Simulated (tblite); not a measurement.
# Run report: C5H4F2OS, geometry relaxation

- system: C5H4F2OS
- method: GFN2-xTB geometry optimisation, gas phase (tblite 0.8.0)

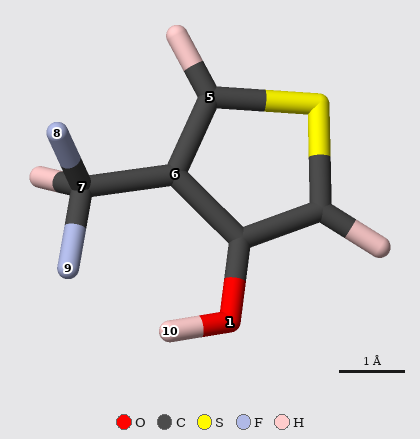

*The input geometry (stick view, seen at a tilt; atoms are numbered from 1 in the order of the input).*

Bond lengths as drawn: C–C 1.39 to 1.48 Å, C–F 1.35 to 1.36 Å, C–H 1.07 to 1.11 Å, C–O 1.33 Å, C–S 1.69 to 1.71 Å and H–O 0.99 Å.

Input file:
```
{"job": {"xc": "GFN2-xTB", "basis": "xTB", "kind": "relax"}, "charge": 0, "multiplicity": 1}
O      0.031900     2.096900    -0.120900
C      0.565600     0.882400     0.014000
C      1.935800     0.737700     0.188100
S      2.379700    -0.891800     0.323400
C      0.753800    -1.417100     0.189800
C     -0.139400    -0.364700     0.027300
C     -1.607700    -0.523000    -0.104600
F     -1.919400    -1.304500    -1.160900
F     -2.206900     0.674500    -0.321300
H     -0.939700     2.029100    -0.291700
H      2.668200     1.522700     0.215000
H      0.525200    -2.476600     0.214500
H     -2.051400    -0.965200     0.809400
```

The first line tells a small driver script what to run in tblite; the rest is the geometry in Å.

Machine: 1 CPU thread, shared host.

Run as:
```bash
OMP_NUM_THREADS=1 python <driver script> task.json out
```

Log:
```
step      E/eV     max force
  0    -802.79262    1.789
  1    -802.85078    0.826
  2    -802.86300    0.260
  3    -802.86787    0.183
  4    -802.87134    0.133
  5    -802.87315    0.122
  6    -802.87514    0.134
  7    -802.87772    0.150
  8    -802.88087    0.200
  9    -802.88318    0.171
 10    -802.88430    0.086
 11    -802.88484    0.058
 12    -802.88520    0.060
 13    -802.88544    0.039
 14    -802.88544    0.039
 15    -802.88552    0.026
 16    -802.88564    0.028
 17    -802.88568    0.026
 18    -802.88576    0.017
 19    -802.88579    0.014
 20    -802.88582    0.012
 21    -802.88584    0.011
 22    -802.88586    0.014
 23    -802.88589    0.015
 24    -802.88592    0.017
 25    -802.88596    0.014
 26    -802.88599    0.018
 27    -802.88603    0.018
 28    -802.88606    0.014
 29    -802.88609    0.011
 30    -802.88611    0.012
 31    -802.88614    0.015
 32    -802.88618    0.017
 33    -802.88623    0.022
 34    -802.88629    0.019
 35    -802.88634    0.021
 36    -802.88639    0.026
 37    -802.88645    0.024
 38    -802.88651    0.022
 39    -802.88656    0.022
 40    -802.88662    0.028
 41    -802.88669    0.028
 42    -802.88678    0.026
 43    -802.88687    0.029
 44    -802.88699    0.037
 45    -802.88719    0.054
 46    -802.88757    0.087
 47    -802.88819    0.113
 48    -802.88916    0.115
 49    -802.89053    0.142
 50    -802.88927    0.232
 51    -802.89113    0.378
 52    -802.89308    0.062
 53    -802.89466    0.067
 54    -802.88454    0.698
 55    -802.89639    0.070
 56    -802.89780    0.073
 57    -802.89177    0.645
 58    -802.90068    0.077
 59    -802.90260    0.081
 60    -802.89119    0.741
 61    -802.90523    0.082
 62    -802.90685    0.093
 63    -802.89856    0.706
 64    -802.90988    0.106
 65    -802.91149    0.128
 66    -802.91102    0.500
 67    -802.91550    0.142
 68    -802.91704    0.144
 69    -802.92059    0.300
 70    -802.92323    0.094
 71    -802.92501    0.065
 72    -802.92693    0.112
 73    -802.92791    0.084
 74    -802.92895    0.065
 75    -802.92955    0.053
 76    -802.92999    0.065
 77    -802.93054    0.068
 78    -802.93132    0.085
 79    -802.93188    0.081
 80    -802.93254    0.085
 81    -802.93330    0.090
 82    -802.93374    0.057
 83    -802.93411    0.049
 84    -802.93431    0.030
 85    -802.93452    0.047
 86    -802.93479    0.043
 87    -802.93511    0.043
 88    -802.93525    0.043
 89    -802.93543    0.046
 90    -802.93557    0.037
 91    -802.93568    0.027
 92    -802.93578    0.027
 93    -802.93587    0.021
 94    -802.93596    0.020
 95    -802.93602    0.021
 96    -802.93606    0.019
 97    -802.93608    0.018
 98    -802.93611    0.020
 99    -802.93615    0.021
100    -802.93619    0.022
101    -802.93623    0.019
102    -802.93628    0.018
103    -802.93634    0.020
104    -802.93640    0.019
105    -802.93643    0.016
106    -802.93646    0.011
107    -802.93647    0.012
108    -802.93649    0.007
109    -802.93650    0.011
110    -802.93651    0.007
111    -802.93652    0.007
112    -802.93652    0.005
113    -802.93653    0.004
```

Trajectory as extended XYZ (Å, eV, eV/Å), 12 frames, from step=0 to step=113:
```
13
Properties=species:S:1:pos:R:3:forces:R:3 step=0 energy=-802.79262
O     0.0319    2.0969   -0.1209   -1.1140   0.5300  -0.2160
C     0.5656    0.8824    0.0140    0.9590  -0.4260   0.1920
C     1.9358    0.7377    0.1881   -1.0450   0.3270  -0.2050
S     2.3797   -0.8918    0.3234   -0.1930  -0.5780   0.0510
C     0.7538   -1.4171    0.1898   -0.5630   0.2670  -0.1080
C    -0.1394   -0.3647    0.0273    1.7500  -0.3090   0.2070
C    -1.6077   -0.5230   -0.1046    0.1140  -0.1940   0.3120
F    -1.9194   -1.3045   -1.1609   -0.2110  -0.1250  -0.1060
F    -2.2069    0.6745   -0.3213   -0.4080  -0.0300  -0.0510
H    -0.9397    2.0291   -0.2917    0.9430   0.1990   0.1510
H     2.6682    1.5227    0.2150   -0.1610  -0.1010  -0.0120
H     0.5252   -2.4766    0.2145    0.0580   0.4360  -0.0020
H    -2.0514   -0.9652    0.8094   -0.1280   0.0040  -0.2120
13
Properties=species:S:1:pos:R:3:forces:R:3 step=10 energy=-802.88430
O     0.0476    2.1360   -0.1130   -0.0080   0.0130  -0.0060
C     0.5857    0.9049    0.0173   -0.0170   0.0040  -0.0100
C     1.9311    0.7327    0.1745   -0.0250   0.0290   0.0220
S     2.3688   -0.9167    0.3316   -0.0750   0.0180  -0.0380
C     0.7379   -1.3985    0.1828   -0.0270  -0.0320   0.0250
C    -0.1140   -0.3422    0.0274    0.0030   0.0120   0.0220
C    -1.5978   -0.5428   -0.0988    0.0620  -0.0070   0.0150
F    -1.8997   -1.3442   -1.1535    0.0110   0.0460   0.0070
F    -2.2621    0.6259   -0.3150    0.0210  -0.0520  -0.0210
H    -0.8990    2.0797   -0.2918   -0.0030   0.0120   0.0010
H     2.6660    1.5087    0.2109    0.0340  -0.0110  -0.0070
H     0.4779   -2.4367    0.2131   -0.0100  -0.0350   0.0010
H    -2.0467   -1.0064    0.7968    0.0330   0.0020  -0.0100
13
Properties=species:S:1:pos:R:3:forces:R:3 step=20 energy=-802.88582
O     0.0450    2.1397   -0.1145    0.0020  -0.0010   0.0040
C     0.5834    0.9087    0.0188    0.0050  -0.0020  -0.0050
C     1.9286    0.7342    0.1766    0.0020   0.0040  -0.0030
S     2.3627   -0.9172    0.3253    0.0060   0.0100   0.0020
C     0.7329   -1.3996    0.1874   -0.0080   0.0000   0.0000
C    -0.1138   -0.3392    0.0324   -0.0080   0.0040   0.0010
C    -1.5931   -0.5437   -0.0980   -0.0090  -0.0020   0.0020
F    -1.8904   -1.3419   -1.1560    0.0090   0.0030  -0.0050
F    -2.2621    0.6205   -0.3167    0.0010  -0.0030   0.0040
H    -0.9023    2.0862   -0.2918    0.0050  -0.0070   0.0040
H     2.6722    1.5024    0.2077    0.0070   0.0020  -0.0050
H     0.4711   -2.4382    0.2147   -0.0070  -0.0030   0.0050
H    -2.0385   -1.0112    0.7964   -0.0050  -0.0050  -0.0040
13
Properties=species:S:1:pos:R:3:forces:R:3 step=30 energy=-802.88611
O     0.0445    2.1406   -0.1129    0.0030   0.0010  -0.0010
C     0.5850    0.9106    0.0195   -0.0030  -0.0050  -0.0040
C     1.9307    0.7343    0.1713   -0.0050   0.0030   0.0030
S     2.3619   -0.9177    0.3241    0.0000   0.0050   0.0000
C     0.7305   -1.3973    0.1933    0.0010  -0.0040   0.0050
C    -0.1146   -0.3358    0.0389   -0.0020  -0.0070   0.0010
C    -1.5928   -0.5441   -0.0982   -0.0070  -0.0010  -0.0040
F    -1.8787   -1.3354   -1.1647   -0.0030   0.0020  -0.0110
F    -2.2660    0.6183   -0.3118    0.0020   0.0090   0.0020
H    -0.9032    2.0825   -0.2863    0.0040   0.0070   0.0030
H     2.6770    1.5003    0.1970    0.0000   0.0020  -0.0040
H     0.4644   -2.4347    0.2237    0.0040  -0.0080   0.0060
H    -2.0431   -1.0212    0.7884    0.0070  -0.0060   0.0060
13
Properties=species:S:1:pos:R:3:forces:R:3 step=41 energy=-802.88669
O     0.0481    2.1409   -0.1178    0.0010   0.0050  -0.0150
C     0.5837    0.9088    0.0145   -0.0050   0.0010  -0.0030
C     1.9302    0.7327    0.1591   -0.0050   0.0030   0.0010
S     2.3607   -0.9170    0.3308   -0.0030  -0.0090  -0.0020
C     0.7280   -1.3975    0.2136    0.0210  -0.0020   0.0080
C    -0.1168   -0.3370    0.0481    0.0060  -0.0110   0.0070
C    -1.5926   -0.5473   -0.1038   -0.0050   0.0040  -0.0060
F    -1.8677   -1.3024   -1.1997   -0.0060   0.0020  -0.0110
F    -2.2674    0.6192   -0.2834   -0.0150   0.0220   0.0090
H    -0.9040    2.0927   -0.2680    0.0010  -0.0190  -0.0050
H     2.6764    1.4990    0.1651    0.0060   0.0020   0.0120
H     0.4642   -2.4353    0.2618   -0.0030   0.0130  -0.0070
H    -2.0472   -1.0565    0.7619    0.0070  -0.0110   0.0110
13
Properties=species:S:1:pos:R:3:forces:R:3 step=51 energy=-802.89113
O     0.0437    2.1051   -0.2789   -0.1350  -0.0030   0.0620
C     0.5912    0.8951   -0.0462   -0.0690  -0.0100  -0.0070
C     1.9350    0.7315    0.1257   -0.0480  -0.0060   0.0160
S     2.3598   -0.9069    0.3901   -0.0240  -0.0580   0.0740
C     0.7237   -1.3931    0.3139    0.1080  -0.0340  -0.0720
C    -0.1155   -0.3444    0.0633   -0.0090  -0.1190   0.0000
C    -1.5871   -0.5481   -0.1171   -0.1820   0.0290  -0.1130
F    -1.8830   -1.0186   -1.3709    0.1010   0.0960   0.3510
F    -2.2792    0.6251   -0.0087    0.0210  -0.1850   0.0430
H    -0.9225    2.0433   -0.2456    0.1380   0.0740  -0.0890
H     2.6780    1.5000    0.1182    0.0310   0.0030  -0.0480
H     0.4709   -2.4313    0.4209   -0.0230   0.0940  -0.0030
H    -2.0192   -1.2571    0.6175    0.0910   0.1190  -0.2140
13
Properties=species:S:1:pos:R:3:forces:R:3 step=61 energy=-802.90523
O     0.0394    2.0934   -0.3145    0.0020   0.0160   0.0460
C     0.5890    0.8881   -0.0595   -0.0160   0.0110   0.0050
C     1.9328    0.7284    0.1208   -0.0220   0.0000  -0.0110
S     2.3560   -0.9069    0.4215    0.0230   0.0390   0.0200
C     0.7236   -1.3933    0.3343    0.0270  -0.0030   0.0060
C    -0.1160   -0.3496    0.0692    0.0120  -0.0060   0.0160
C    -1.5863   -0.5442   -0.1216   -0.0030  -0.0180   0.0040
F    -1.8728   -0.9154   -1.4004   -0.0180   0.0520   0.0250
F    -2.2919    0.6024    0.0921    0.0210  -0.0630   0.0090
H    -0.9239    2.0442   -0.2612    0.0230   0.0130  -0.0780
H     2.6789    1.4953    0.0833   -0.0090  -0.0400  -0.0120
H     0.4664   -2.4240    0.4747   -0.0320   0.0040  -0.0190
H    -1.9994   -1.3180    0.5435   -0.0090  -0.0050  -0.0120
13
Properties=species:S:1:pos:R:3:forces:R:3 step=71 energy=-802.92501
O     0.0403    2.0686   -0.4050   -0.0400  -0.0040   0.0160
C     0.5903    0.8786   -0.0884   -0.0030  -0.0010   0.0110
C     1.9300    0.7267    0.1209    0.0010   0.0060  -0.0150
S     2.3511   -0.8902    0.5107   -0.0130  -0.0140  -0.0510
C     0.7239   -1.3874    0.3915   -0.0200   0.0010   0.0490
C    -0.1123   -0.3551    0.0777   -0.0060  -0.0090  -0.0020
C    -1.5797   -0.5466   -0.1170   -0.0170   0.0180  -0.0180
F    -1.9048   -0.6085   -1.4392   -0.0020  -0.0160   0.0210
F    -2.3058    0.4983    0.3716    0.0550   0.0230   0.0260
H    -0.9239    2.0076   -0.4089    0.0200  -0.0170  -0.0290
H     2.6816    1.4831    0.0461    0.0200   0.0290   0.0250
H     0.4492   -2.4099    0.5559    0.0390  -0.0150   0.0220
H    -1.9442   -1.4648    0.3664   -0.0340  -0.0010  -0.0530
13
Properties=species:S:1:pos:R:3:forces:R:3 step=82 energy=-802.93374
O     0.0291    2.0420   -0.4534   -0.0240  -0.0280   0.0020
C     0.5881    0.8658   -0.1028    0.0110  -0.0050  -0.0040
C     1.9262    0.7292    0.1239    0.0080   0.0010  -0.0250
S     2.3549   -0.8808    0.5357   -0.0180   0.0080   0.0280
C     0.7305   -1.3899    0.4242   -0.0150  -0.0030   0.0290
C    -0.1084   -0.3703    0.0800    0.0040  -0.0070  -0.0400
C    -1.5783   -0.5391   -0.1115   -0.0300   0.0430  -0.0040
F    -1.9381   -0.3873   -1.4194    0.0320   0.0060   0.0470
F    -2.2792    0.4232    0.5553    0.0060  -0.0320  -0.0150
H    -0.9258    1.9448   -0.5589    0.0010  -0.0020   0.0140
H     2.6729    1.4921    0.0592    0.0060   0.0120  -0.0070
H     0.4660   -2.4083    0.6261    0.0140  -0.0210  -0.0170
H    -1.9423   -1.5210    0.2240    0.0050   0.0280  -0.0070
13
Properties=species:S:1:pos:R:3:forces:R:3 step=92 energy=-802.93578
O     0.0185    2.0236   -0.4769    0.0040  -0.0110  -0.0160
C     0.5883    0.8568   -0.1143    0.0040  -0.0030   0.0160
C     1.9264    0.7276    0.1143   -0.0050   0.0090   0.0170
S     2.3536   -0.8728    0.5653   -0.0030   0.0040  -0.0050
C     0.7314   -1.3909    0.4501    0.0020  -0.0020  -0.0020
C    -0.1059   -0.3779    0.0839   -0.0010  -0.0050  -0.0270
C    -1.5766   -0.5300   -0.1112   -0.0070  -0.0050  -0.0010
F    -1.9353   -0.2849   -1.4044    0.0040   0.0050   0.0100
F    -2.2724    0.3862    0.6212   -0.0030  -0.0120  -0.0020
H    -0.9323    1.9099   -0.5997   -0.0060   0.0110   0.0080
H     2.6688    1.4943    0.0451    0.0150  -0.0030  -0.0070
H     0.4760   -2.4118    0.6525   -0.0080   0.0090   0.0060
H    -1.9450   -1.5299    0.1564    0.0040   0.0010   0.0030
13
Properties=species:S:1:pos:R:3:forces:R:3 step=102 energy=-802.93628
O     0.0192    2.0164   -0.5003    0.0020   0.0050  -0.0040
C     0.5895    0.8546   -0.1229   -0.0050   0.0020   0.0120
C     1.9260    0.7297    0.1177    0.0030  -0.0050  -0.0120
S     2.3520   -0.8682    0.5791   -0.0040  -0.0090   0.0010
C     0.7311   -1.3893    0.4576   -0.0020   0.0050   0.0000
C    -0.1043   -0.3798    0.0780   -0.0030  -0.0060  -0.0020
C    -1.5757   -0.5303   -0.1132   -0.0060  -0.0060  -0.0010
F    -1.9430   -0.2451   -1.3955   -0.0010   0.0020   0.0140
F    -2.2687    0.3602    0.6532   -0.0060   0.0070  -0.0060
H    -0.9340    1.9057   -0.6090    0.0100   0.0000   0.0010
H     2.6724    1.4921    0.0414   -0.0050   0.0050   0.0020
H     0.4732   -2.4079    0.6689    0.0010   0.0080   0.0020
H    -1.9421   -1.5376    0.1274    0.0150  -0.0080  -0.0070
13
Properties=species:S:1:pos:R:3:forces:R:3 step=113 energy=-802.93653
O     0.0240    2.0153   -0.5126    0.0000   0.0010  -0.0010
C     0.5908    0.8543   -0.1275   -0.0020   0.0000   0.0000
C     1.9270    0.7281    0.1141   -0.0010   0.0000   0.0010
S     2.3495   -0.8669    0.5888    0.0000  -0.0010   0.0000
C     0.7281   -1.3858    0.4675    0.0010   0.0020  -0.0020
C    -0.1051   -0.3780    0.0783   -0.0030  -0.0010   0.0020
C    -1.5760   -0.5313   -0.1132   -0.0040   0.0000  -0.0010
F    -1.9500   -0.2042   -1.3832    0.0020   0.0000  -0.0020
F    -2.2740    0.3266    0.6848   -0.0010   0.0000   0.0030
H    -0.9278    1.9037   -0.6308    0.0030   0.0000  -0.0010
H     2.6730    1.4908    0.0364    0.0010  -0.0010   0.0000
H     0.4673   -2.4017    0.6872    0.0030   0.0020  -0.0010
H    -1.9313   -1.5503    0.0925    0.0000  -0.0010   0.0010
```

Results in brief:

```tsv
quantity	value
outcome	converged
total energy	−802.9365 eV
wall time	0.56 s
peak memory	0.92 GiB
```

Hardware: one thread of Arm Neoverse V2. The machine was shared with other jobs.
